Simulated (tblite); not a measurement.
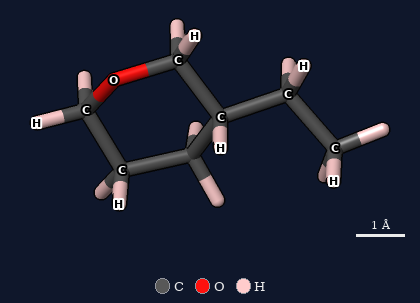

**Figure 1.** The starting structure (stick view, seen at a tilt). Bond lengths as drawn: C–C 1.52 to 1.54 Å, C–H 1.08 to 1.11 Å and C–O 1.43 Å.

# C₇H₁₄O: geometry relaxation

System: C₇H₁₄O.
Method: GFN2-xTB geometry optimisation, gas phase (tblite 0.8.0).

**The input**
```
{"job": {"xc": "GFN2-xTB", "basis": "xTB", "kind": "relax"}, "charge": 0, "multiplicity": 1}
C      2.777200    -0.038500     0.235300
C      1.701100     0.227000    -0.832000
C      0.313400     0.457100    -0.235900
C     -0.238200    -0.749600     0.515500
C     -1.686700    -0.534200     0.957600
C     -2.540300    -0.089500    -0.233500
O     -1.982400     1.083200    -0.836600
C     -0.668800     0.852900    -1.351300
H      2.598900    -0.983700     0.760000
H      2.788000     0.770600     0.979300
H      3.753800    -0.097200    -0.233200
H      1.680900    -0.625200    -1.520200
H      2.002300     1.105300    -1.391700
H      0.356300     1.298200     0.466800
H     -0.185800    -1.640800    -0.110100
H      0.365500    -0.957200     1.426500
H     -1.704200     0.251800     1.723600
H     -2.098000    -1.450800     1.394000
H     -3.547200     0.159200     0.114600
H     -2.616100    -0.880800    -0.976300
H     -0.351600     1.782600    -1.832900
H     -0.728500     0.079100    -2.132100
```

The first line tells a small driver script what to run in tblite; the rest is the geometry in Å.

Machine: 1 CPU thread, shared host.

Launched with:
```bash
OMP_NUM_THREADS=1 python <driver script> task.json out
```

**Log**
```
step      E/eV     max force
  0    -713.11819    0.839
  1    -713.15034    0.296
  2    -713.15821    0.280
  3    -713.16602    0.194
  4    -713.17136    0.165
  5    -713.17454    0.099
  6    -713.17622    0.076
  7    -713.17744    0.067
  8    -713.17830    0.062
  9    -713.17890    0.061
 10    -713.17939    0.063
 11    -713.18000    0.075
 12    -713.18073    0.081
 13    -713.18136    0.061
 14    -713.18172    0.046
 15    -713.18192    0.032
 16    -713.18192    0.032
 17    -713.18202    0.031
 18    -713.18226    0.024
 19    -713.18234    0.026
 20    -713.18247    0.023
 21    -713.18255    0.023
 22    -713.18265    0.023
 23    -713.18275    0.024
 24    -713.18286    0.024
 25    -713.18299    0.025
 26    -713.18315    0.028
 27    -713.18332    0.025
 28    -713.18344    0.028
 29    -713.18353    0.025
 30    -713.18361    0.020
 31    -713.18371    0.024
 32    -713.18380    0.021
 33    -713.18386    0.013
 34    -713.18388    0.010
 35    -713.18390    0.011
 36    -713.18393    0.012
 37    -713.18396    0.012
 38    -713.18399    0.015
 39    -713.18402    0.016
 40    -713.18406    0.013
 41    -713.18409    0.010
 42    -713.18411    0.009
 43    -713.18412    0.010
 44    -713.18414    0.009
 45    -713.18417    0.010
 46    -713.18419    0.009
 47    -713.18422    0.012
 48    -713.18425    0.013
 49    -713.18428    0.018
 50    -713.18432    0.021
 51    -713.18437    0.019
 52    -713.18442    0.014
 53    -713.18447    0.015
 54    -713.18453    0.016
 55    -713.18458    0.016
 56    -713.18462    0.014
 57    -713.18465    0.012
 58    -713.18468    0.011
 59    -713.18471    0.011
 60    -713.18473    0.010
 61    -713.18475    0.010
 62    -713.18477    0.013
 63    -713.18479    0.012
 64    -713.18481    0.012
 65    -713.18483    0.009
 66    -713.18484    0.009
 67    -713.18486    0.008
 68    -713.18486    0.005
 69    -713.18487    0.006
 70    -713.18487    0.005
 71    -713.18488    0.006
 72    -713.18489    0.005
 73    -713.18489    0.006
 74    -713.18490    0.007
 75    -713.18491    0.007
 76    -713.18492    0.009
 77    -713.18493    0.007
 78    -713.18493    0.007
 79    -713.18494    0.007
 80    -713.18495    0.007
 81    -713.18496    0.006
 82    -713.18497    0.007
 83    -713.18497    0.008
 84    -713.18498    0.006
 85    -713.18499    0.007
 86    -713.18499    0.006
 87    -713.18500    0.007
 88    -713.18501    0.007
 89    -713.18501    0.005
 90    -713.18502    0.004
 91    -713.18502    0.004
 92    -713.18502    0.005
 93    -713.18503    0.005
 94    -713.18503    0.004
```

**Trajectory as extended XYZ (Å, eV, eV/Å), 5 of the 12 frames kept, from step=0 to step=94**
```
22
Properties=species:S:1:pos:R:3:forces:R:3 step=0 energy=-713.11819
C     2.7772   -0.0385    0.2353   -0.3130   0.0420   0.1990
C     1.7011    0.2270   -0.8320    0.3600  -0.4140   0.4700
C     0.3134    0.4571   -0.2359   -0.1530   0.2020  -0.1340
C    -0.2382   -0.7496    0.5155    0.2410  -0.4760   0.6480
C    -1.6867   -0.5342    0.9576    0.0610   0.1620   0.0040
C    -2.5403   -0.0895   -0.2335    0.4210   0.6190   0.2110
O    -1.9824    1.0832   -0.8366    0.0680  -0.3680   0.0020
C    -0.6688    0.8529   -1.3513   -0.6060  -0.0680   0.2760
H     2.5989   -0.9837    0.7600    0.0030   0.2520  -0.1540
H     2.7880    0.7706    0.9793    0.0130  -0.2590  -0.2690
H     3.7538   -0.0972   -0.2332    0.0670   0.0340  -0.0080
H     1.6809   -0.6252   -1.5202   -0.0840   0.1000   0.0410
H     2.0023    1.1053   -1.3917   -0.0330   0.1930  -0.1670
H     0.3563    1.2982    0.4668    0.0410   0.0040  -0.0410
H    -0.1858   -1.6408   -0.1101    0.0230  -0.0340  -0.1650
H     0.3655   -0.9572    1.4265   -0.2100   0.1590  -0.5220
H    -1.7042    0.2518    1.7236   -0.0850  -0.1000  -0.1500
H    -2.0980   -1.4508    1.3940    0.0620   0.1190  -0.0840
H    -3.5472    0.1592    0.1146    0.0890   0.2070  -0.1750
H    -2.6161   -0.8808   -0.9763    0.0600  -0.2730  -0.2200
H    -0.3516    1.7826   -1.8329   -0.1380   0.0130   0.1360
H    -0.7285    0.0791   -2.1321    0.1120  -0.1160   0.1010
22
Properties=species:S:1:pos:R:3:forces:R:3 step=25 energy=-713.18299
C     2.7706   -0.0319    0.2364   -0.0030   0.0020   0.0060
C     1.6967    0.2263   -0.8141    0.0070  -0.0010  -0.0100
C     0.3057    0.4601   -0.2192    0.0200   0.0000   0.0060
C    -0.2368   -0.7698    0.5136    0.0060  -0.0070  -0.0070
C    -1.6749   -0.5198    0.9620   -0.0080   0.0060  -0.0030
C    -2.5173   -0.0777   -0.2327   -0.0200  -0.0040  -0.0030
O    -1.9827    1.0712   -0.8475    0.0060  -0.0070  -0.0080
C    -0.6814    0.8402   -1.3315    0.0240   0.0030   0.0040
H     2.5921   -0.9691    0.7560    0.0030  -0.0100   0.0090
H     2.7885    0.7712    0.9691    0.0010   0.0150   0.0070
H     3.7496   -0.0880   -0.2340   -0.0040   0.0010  -0.0030
H     1.6536   -0.6206   -1.5029   -0.0010  -0.0110  -0.0030
H     1.9778    1.1071   -1.3963   -0.0120   0.0120  -0.0020
H     0.3541    1.2966    0.4862   -0.0050  -0.0020   0.0150
H    -0.2097   -1.6292   -0.1616   -0.0030  -0.0150  -0.0090
H     0.3803   -0.9998    1.3827    0.0170  -0.0070  -0.0040
H    -1.6926    0.2708    1.7143    0.0130   0.0040   0.0090
H    -2.1019   -1.4241    1.3979   -0.0100   0.0070   0.0080
H    -3.5276    0.1930    0.0794   -0.0210   0.0110  -0.0010
H    -2.5794   -0.8972   -0.9673    0.0050  -0.0070   0.0010
H    -0.3746    1.7708   -1.8136   -0.0100   0.0110  -0.0150
H    -0.7007    0.0392   -2.0894   -0.0060   0.0020   0.0040
22
Properties=species:S:1:pos:R:3:forces:R:3 step=51 energy=-713.18437
C     2.7726   -0.0138    0.2438    0.0000  -0.0030   0.0030
C     1.6996    0.2213   -0.8130    0.0050   0.0020   0.0000
C     0.3064    0.4447   -0.2215    0.0020   0.0000   0.0050
C    -0.2429   -0.7908    0.4967   -0.0070  -0.0050  -0.0010
C    -1.6717   -0.5180    0.9634   -0.0070   0.0070  -0.0060
C    -2.5203   -0.0721   -0.2266    0.0000   0.0060  -0.0100
O    -1.9790    1.0693   -0.8505   -0.0010   0.0160   0.0110
C    -0.6772    0.8361   -1.3327   -0.0040   0.0000   0.0020
H     2.5977   -0.9435    0.7784    0.0040  -0.0030   0.0060
H     2.7836    0.8018    0.9634    0.0030   0.0010  -0.0030
H     3.7532   -0.0727   -0.2228   -0.0040   0.0040  -0.0020
H     1.6679   -0.6311   -1.4961    0.0040  -0.0030   0.0060
H     1.9686    1.1028   -1.3999    0.0070   0.0010  -0.0080
H     0.3509    1.2722    0.4948    0.0000   0.0070   0.0050
H    -0.2388   -1.6397   -0.1925   -0.0040  -0.0060  -0.0060
H     0.3829   -1.0461    1.3528   -0.0050   0.0050   0.0000
H    -1.6662    0.2804    1.7080    0.0070  -0.0030   0.0080
H    -2.1093   -1.4097    1.4148    0.0020   0.0010  -0.0110
H    -3.5265    0.2128    0.0888    0.0060  -0.0080   0.0050
H    -2.5948   -0.8941   -0.9571   -0.0010  -0.0100   0.0030
H    -0.3687    1.7695   -1.8093   -0.0060  -0.0040  -0.0050
H    -0.6983    0.0400   -2.0954    0.0000  -0.0050  -0.0030
22
Properties=species:S:1:pos:R:3:forces:R:3 step=68 energy=-713.18486
C     2.7741    0.0031    0.2520    0.0030   0.0010   0.0010
C     1.7028    0.2116   -0.8125    0.0040  -0.0010  -0.0010
C     0.3074    0.4366   -0.2263    0.0020  -0.0010   0.0000
C    -0.2457   -0.8021    0.4832   -0.0020   0.0000   0.0010
C    -1.6700   -0.5238    0.9600   -0.0030   0.0000  -0.0010
C    -2.5220   -0.0591   -0.2202    0.0000   0.0000  -0.0020
O    -1.9736    1.0802   -0.8412   -0.0010   0.0030   0.0010
C    -0.6776    0.8346   -1.3340   -0.0010   0.0020  -0.0010
H     2.6046   -0.9173    0.8044    0.0020   0.0010   0.0000
H     2.7782    0.8324    0.9558   -0.0010   0.0030  -0.0010
H     3.7563   -0.0570   -0.2108    0.0000  -0.0030  -0.0040
H     1.6785   -0.6543   -1.4784   -0.0010  -0.0010  -0.0010
H     1.9695    1.0828   -1.4158   -0.0020   0.0020  -0.0010
H     0.3513    1.2612    0.4938    0.0020  -0.0020   0.0020
H    -0.2507   -1.6445   -0.2143   -0.0030   0.0000   0.0010
H     0.3827   -1.0694    1.3337   -0.0020   0.0010   0.0010
H    -1.6532    0.2640    1.7157   -0.0020  -0.0010   0.0000
H    -2.1124   -1.4181    1.4012    0.0010  -0.0020   0.0010
H    -3.5224    0.2331    0.1064    0.0020  -0.0010  -0.0010
H    -2.6110   -0.8764   -0.9547   -0.0020  -0.0010   0.0000
H    -0.3654    1.7642   -1.8154    0.0030   0.0040   0.0010
H    -0.7117    0.0377   -2.0953    0.0030  -0.0040   0.0020
22
Properties=species:S:1:pos:R:3:forces:R:3 step=94 energy=-713.18503
C     2.7800    0.0123    0.2494    0.0000   0.0010   0.0000
C     1.7020    0.2058   -0.8111    0.0030  -0.0010  -0.0010
C     0.3079    0.4320   -0.2222    0.0020   0.0010   0.0010
C    -0.2496   -0.8072    0.4833    0.0000  -0.0010   0.0000
C    -1.6748   -0.5283    0.9576    0.0000   0.0000  -0.0010
C    -2.5237   -0.0558   -0.2221    0.0010  -0.0010   0.0000
O    -1.9708    1.0845   -0.8375   -0.0020   0.0000   0.0020
C    -0.6750    0.8367   -1.3293   -0.0020   0.0010   0.0010
H     2.6115   -0.8976    0.8194   -0.0020   0.0030   0.0000
H     2.7923    0.8542    0.9379   -0.0010  -0.0010   0.0000
H     3.7584   -0.0597   -0.2202   -0.0020  -0.0020   0.0010
H     1.6781   -0.6665   -1.4686   -0.0020  -0.0020  -0.0010
H     1.9625    1.0722   -1.4242    0.0010   0.0000  -0.0010
H     0.3542    1.2536    0.5009    0.0020   0.0020   0.0010
H    -0.2546   -1.6483   -0.2156   -0.0010   0.0000  -0.0020
H     0.3763   -1.0772    1.3348    0.0010  -0.0010   0.0000
H    -1.6586    0.2556    1.7173   -0.0010   0.0000  -0.0010
H    -2.1193   -1.4243    1.3931    0.0000   0.0010   0.0000
H    -3.5236    0.2381    0.1045    0.0020  -0.0010  -0.0010
H    -2.6146   -0.8696   -0.9604    0.0010  -0.0010   0.0010
H    -0.3590    1.7669   -1.8070   -0.0010   0.0010   0.0000
H    -0.7102    0.0417   -2.0927    0.0010   0.0000  -0.0010
```

**Results in brief**

- outcome: converged
- total energy: −713.1850 eV
- wall time: 0.64 s
- peak memory: 0.19 GiB

Hardware used: one thread of AMD EPYC 7B13. The machine was shared with other jobs.
